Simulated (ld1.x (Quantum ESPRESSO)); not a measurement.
**Pseudopotential generation, with input and output: Mo**

- system: molybdenum (Mo, Z = 42), core [Kr], reference valence 4d5 5s1 5p0, valence charge 6.
- method: PAW potential, PBE, scalar-relativistic, made with ld1.x (Quantum ESPRESSO) 7.5

Input:
```
 &input
   title='Mo', zed=42., rel=1, dft='PBE', iswitch=3,
   config='[Kr] 4d5 5s1 5p0',
   nld=3, rlderiv=4.55, eminld=-2.0, emaxld=5.0, deld=0.02
 /
 &inputp
   pseudotype=3, lpaw=.true., tm=.true., lloc=-1, rcloc=3.30,
   nlcc=.true., rcore=1.10,
   which_augfun='BESSEL', rmatch_augfun=1.20,
   file_pseudopw='Mo.UPF', file_wfcaegen='ae.wfc', file_wfcncgen='nc.wfc', file_beta='beta', file_chi='chi', file_wfcusgen='us.wfc'
 /
6
5S  1  0   1.00   0.00  2.50  2.90  0.0
5S  1  0   0.00   0.10  2.50  2.90  0.0
5P  2  1   0.00   0.00  3.90  4.20  0.0
5P  2  1   0.00   0.25  3.90  4.20  0.0
4D  3  2   5.00   0.00  1.20  1.50  0.0
4D  3  2   0.00   2.15  1.20  1.50  0.0
 &test
   configts(1)='4d5 5s1 5p0'
 /
```

Hardware: 1 CPU thread, shared host.

Run as:
```bash
ld1.x < Mo.in > Mo.out
```

Output:
```
     Program LD1 v.7.5
     --------------------------- All-electron run ----------------------------

     Mo
     scalar relativistic calculation

     atomic number is 42.00
     dft =PBE   lsd =0 sic =0 latt =0  beta=0.20 tr2=1.0E-14
     Exchange-correlation= PBE
                           (   1   4   3   4   0   0   0)
     mesh =1229 r(mesh) = 100.71859 a.u. xmin = -7.00 dx = 0.01250
     1 Ry =  13.60569312 eV, c = 137.03599908

     n l     nl                  e(Ry)          e(Ha)          e(eV)
     1 0     1S 1( 2.00)     -1456.9408      -728.4704    -19822.6900
     2 0     2S 1( 2.00)      -205.7692      -102.8846     -2799.6323
     2 1     2P 1( 6.00)      -183.9502       -91.9751     -2502.7696
     3 0     3S 1( 2.00)       -35.0245       -17.5123      -476.5332
     3 1     3P 1( 6.00)       -27.8740       -13.9370      -379.2445
     4 0     4S 1( 2.00)        -4.7294        -2.3647       -64.3466
     4 1     4P 1( 6.00)        -2.8286        -1.4143       -38.4852
     3 2     3D 1(10.00)       -16.2417        -8.1208      -220.9794
     4 2     4D 1( 5.00)        -0.2758        -0.1379        -3.7528
     5 0     5S 1( 1.00)        -0.3003        -0.1502        -4.0863
     5 1     5P 1( 0.00)        -0.0767        -0.0383        -1.0434

     final scf error:  3.0E-18 reached in  30 iterations

     Etot =   -8097.243804 Ry,   -4048.621902 Ha, -110168.614337 eV

     Ekin =    8348.961097 Ry,    4174.480548 Ha,  113593.402581 eV
     Encl =  -19514.479581 Ry,   -9757.239791 Ha, -265508.020635 eV
     Eh   =    3315.195666 Ry,    1657.597833 Ha,   45105.534870 eV
     Exc  =    -246.920985 Ry,    -123.460493 Ha,   -3359.531153 eV

     normalization and overlap integrals

     s(1S/1S) =  1.000000  <r> =   0.0352  <r2> =    0.0017  r(max) =   0.0229
     s(2S/2S) =  1.000000  <r> =   0.1537  <r2> =    0.0279  r(max) =   0.1303
     s(2P/2P) =  1.000000  <r> =   0.1340  <r2> =    0.0219  r(max) =   0.1041
     s(3S/3S) =  1.000000  <r> =   0.4289  <r2> =    0.2107  r(max) =   0.3819
     s(3P/3P) =  1.000000  <r> =   0.4306  <r2> =    0.2158  r(max) =   0.3771
     s(4S/4S) =  1.000000  <r> =   1.1075  <r2> =    1.3914  r(max) =   0.9874
     s(4P/4P) =  1.000000  <r> =   1.2378  <r2> =    1.7597  r(max) =   1.0777
     s(3D/3D) =  1.000000  <r> =   0.4153  <r2> =    0.2074  r(max) =   0.3246
     s(4D/4D) =  1.000000  <r> =   1.9997  <r2> =    5.0758  r(max) =   1.3838
     s(5S/5S) =  1.000000  <r> =   3.5954  <r2> =   14.9208  r(max) =   2.9295
     s(5P/5P) =  1.000000  <r> =   5.3883  <r2> =   34.4647  r(max) =   4.1055

     ------------------------ End of All-electron run ------------------------

     --------------------- Generating PAW atomic setup --------------------

      Generating local potential from pseudized AE potential:
      Matching radius rcloc =   3.3000

      Local pseudo, rcloc= 3.278 Estimated cut-off energy=     2.28 Ry

      Computing core charge for nlcc:

       r > 1.10 : true rho core
       r < 1.10 : rho core = a sin(br)/r    a=  10.62  b=   2.06

      Integrated core pseudo-charge :  10.11
      Wfc-us  5S rcutus= 2.893  Estimated cut-off energy=     5.27 Ry
      Wfc-us  5S rcutus= 2.893  Estimated cut-off energy=     5.88 Ry
      Wfc-us  5P rcutus= 4.209  Estimated cut-off energy=     4.24 Ry
      Wfc-us  5P rcutus= 4.209  Estimated cut-off energy=     5.01 Ry
      Wfc-us  4D rcutus= 1.510  Estimated cut-off energy=    49.01 Ry
      Wfc-us  4D rcutus= 1.510  Estimated cut-off energy=    56.51 Ry

     Required augmentation: BESSEL   radius:    1.200000
     Suggested rho cutoff for augmentation:  68.26 Ry

 %%%%%%%%%%%%%%%%%%%%%%%%%%%%%%%%%%%%%%%%%%%%%%%%%%%%%%%%%%%%%%%%%%%%%%%%%%%%%%
     Error in routine new_paw_hamiltonian (1):
     negative rho
 %%%%%%%%%%%%%%%%%%%%%%%%%%%%%%%%%%%%%%%%%%%%%%%%%%%%%%%%%%%%%%%%%%%%%%%%%%%%%%

     stopping ...
```

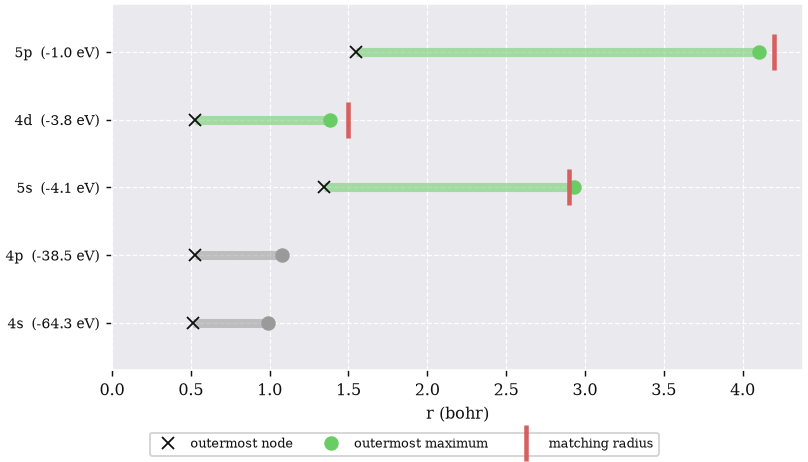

Outer shells of the all-electron reference atom: each bar runs from the outermost node (or the nucleus) to the outermost maximum of u(r); the tick is the radius chosen for the pseudo-wave. Shells without a tick have no pseudo-wave of their own. Levels, nodes and maxima are from ld1.x, scalar-relativistic.

- Radii against the shells: 5s: 2.90 bohr, between node and maximum; 4d: 1.50 bohr, outside the maximum; 5p: 4.20 bohr, outside the maximum.

What the run reported:

| quantity | value |
| --- | --- |
| outcome | ended with an error |

What went wrong:

The generator stopped with the message “new_paw_hamiltonian: negative rho”. In words: the spherical valence density built from the smooth waves and the augmentation charge turned negative at some radius.

Time and hardware: the calculation behind this lasted 0.15 s of wall time on one thread (processor not recorded).
